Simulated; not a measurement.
System: CuPdW in the AlB2 type, space group P-6m2.

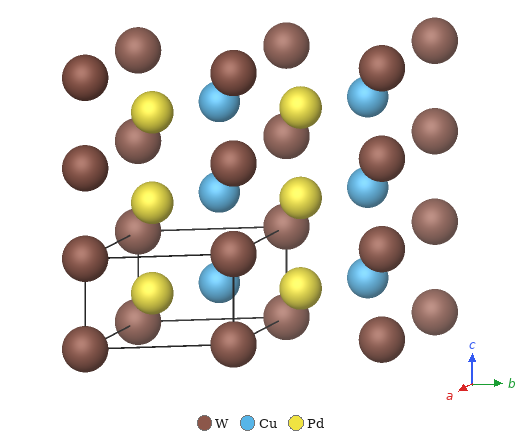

The structure (tungsten brown, copper blue, palladium yellow). 1×2×3 cells are drawn. Some periodic images of atoms are drawn too.

The structure is hexagonal, space group P-6m2 (No. 187). Conventional cell: a = 4.230 Å, b = 4.230 Å, c = 2.594 Å, α = 90.00°, β = 90.00°, γ = 120.00°. Nearest to W lie 2 W at 2.59 Å and 6 Cu at 2.77 Å and 6 Pd at 2.77 Å. Cu has 3 Pd at 2.44 Å and 2 Cu at 2.59 Å and 6 W at 2.77 Å nearest. Pd has 3 Cu at 2.44 Å and 2 Pd at 2.59 Å and 6 W at 2.77 Å nearest. Farther neighbours are not listed.

```
W Cu Pd
1.0
     4.23007    0.00000    0.00000
    -2.11503    3.66334    0.00000
     0.00000    0.00000    2.59408
W Cu Pd
1 1 1
Direct
  0.00000 0.00000 0.00000
  0.33333 0.66667 0.50000
  0.66667 0.33333 0.50000
```

Method: DFT LDA, scalar-relativistic, plane waves, PAW; PAW set soft_1. Run with cutoff 420 eV, 4×4×6 k-mesh, Methfessel-Paxton occupations, smearing width 0.2 eV, 8×8×12 scattering mesh, electron occupations off, 2×2×2 q-mesh, PAW set soft 1. The resistivity is not converged: the component that moves most changes by 161 % between the two finest meshes at 300 K. No spin–orbit coupling, which matters for W. The structure is a hand-built model.

The structure was built from a prototype and need not be the compound's stable phase.

Question: Predict the Eliashberg function α²F against phonon energy.

λ = 2∫α²F(ω)/ω dω weights soft modes most: the lower half of the spectrum holds 41 % of the area but 51 % of λ. Twice the integral of α²F/ω over this curve gives λ = 0.25, half of it from below 18.2 meV. The most distinct maxima of the Eliashberg function α²F (α²F) lie at 18.4, 20.4, 22.2 and 35.6 meV, the highest at 20.4 meV.

The Eliashberg function α²F has structure finer than the step of the table below, so its rows give means over 2.5 meV, whole bins alone (the curve runs from 0.143 to 36.5 meV). Peaks (meV: height): α²F 18.45: 0.228, 20.45: 0.366, 22.17: 0.182, 35.61: 0.0657; α²F tr 20.45: 0.769, 22.45: 0.228, 35.61: 0.115.

The Eliashberg function α²F by phonon energy; means over each step:

| phonon energy (meV) | α²F | α²F tr |
| --- | --- | --- |
| 2.5 | 9.9e-5 | 3.9e-5 |
| 5.0 | 0.00131 | 8.1e-4 |
| 7.5 | 0.00723 | 0.00628 |
| 10.0 | 0.0229 | 0.0243 |
| 12.5 | 0.0802 | 0.0774 |
| 15.0 | 0.116 | 0.110 |
| 17.5 | 0.189 | 0.195 |
| 20.0 | 0.217 | 0.323 |
| 22.5 | 0.140 | 0.178 |
| 25.0 | 0.0358 | 0.0533 |
| 27.5 | 0.0138 | 0.0123 |
| 30.0 | 0.0133 | 0.0107 |
| 32.5 | 0.0300 | 0.0245 |
| 35.0 | 0.0309 | 0.0375 |

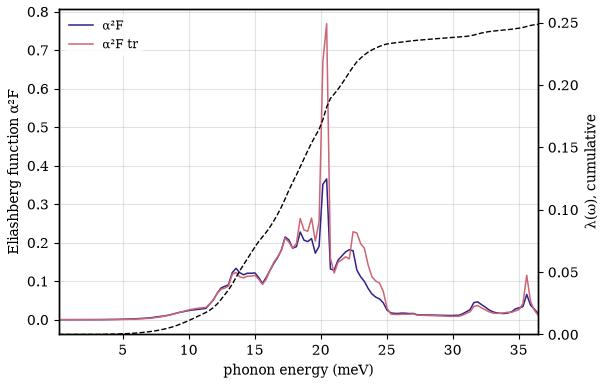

Eliashberg function α²F, plotted against phonon energy. The dashed line is the running λ.

Run time: 75 s on 4 threads of Arm Neoverse V1, shared host (DFPT phonons and electron-phonon coupling, LDA, CuPdW, 3 atoms, k-mesh 4×4×6, cutoff 420 eV, q-mesh 2×2×2, dense mesh 8×8×12).

[Logs are printed without paths, hosts, clocks, repeated set-up lines and the standing remarks that a program may print on its own settings, such as how far it seeks lower states.]

[Hosts, paths, dates, database ids (printed as entryN), source tags and the programs' standing remarks are cut or masked in the printed files.]
